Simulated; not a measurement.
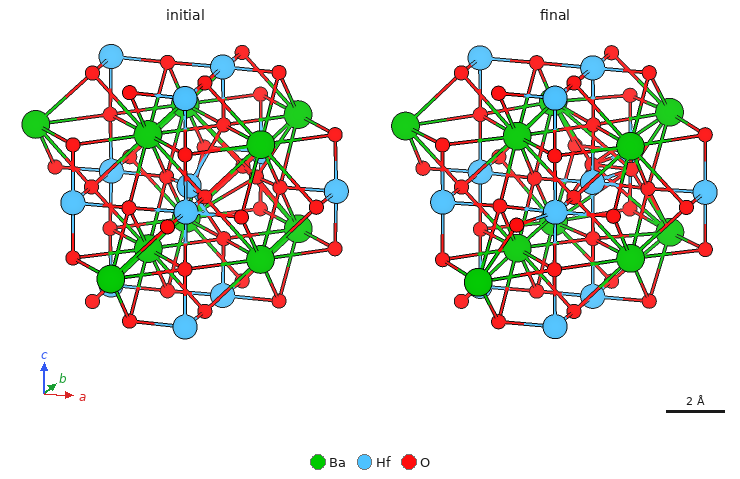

The structure of a defect cell of composition Ba8Hf8O25 before (left) and after (right) a relaxation, at one scale.

Style: ball-and-stick. Shown: the atoms within 5.8 Å of the atom that moves most (axes of the cell of the calculation (origin shifted)), slightly off an axis.

All numbers below come from DFT, PBEsol, PAW, plane waves. (plane-wave cutoff 420 eV; k-point mesh 1 × 1 × 1; mesh shifted by (0.25, 0.25, 0.25); no spin polarisation; atoms relaxed in a fixed cell; force threshold 0.03 eV/Å; at most 80 steps)

### Summarise the run.

The largest move is that of a Hf atom, 1.28 Å along [1 1 0]. Largest moves by element: Hf 1.28 Å, O 1.09 Å, Ba 0.15 Å. The cell stays as it was. Some distances before and after: O–O 1.514 → 2.633 Å, Hf–O 3.185 → 2.102 Å, Hf–O 3.304 → 2.236 Å, Hf–O 3.207 → 2.235 Å. New near contacts form: Hf–O (3.18 → 2.10 Å), Hf–O (3.21 → 2.24 Å), Hf–O (3.30 → 2.24 Å). Among the angles between lasting bonds that change: O–Hf–O 169.8° → 85.9°, Hf–O–O 142.4° → 71.5°, O–Hf–O 113.7° → 175.7°. After 15 accepted moves (16 points after the start) the energy has fallen by 25.806 eV per cell of the calculation. Largest force component: 30 eV/Å at the start, 0.017 eV/Å at the end. The line search rejected the trial step at point 7 of the run, counted from 0.

Limits of the set-up: the periodic images lie only 8.3 Å apart, so the values are limited by the cell's size.

Run time: the PBEsol relaxation behind this (41 atoms in its input) took 1.9 min of wall time on 8 threads of Arm Neoverse V1. Command: `dft run in.yaml --threads 8 --pin off --max-ram 13300MiB --runs-dir r --events-out ev --progress --plain`. The host was shared with other jobs. The program was a development build.
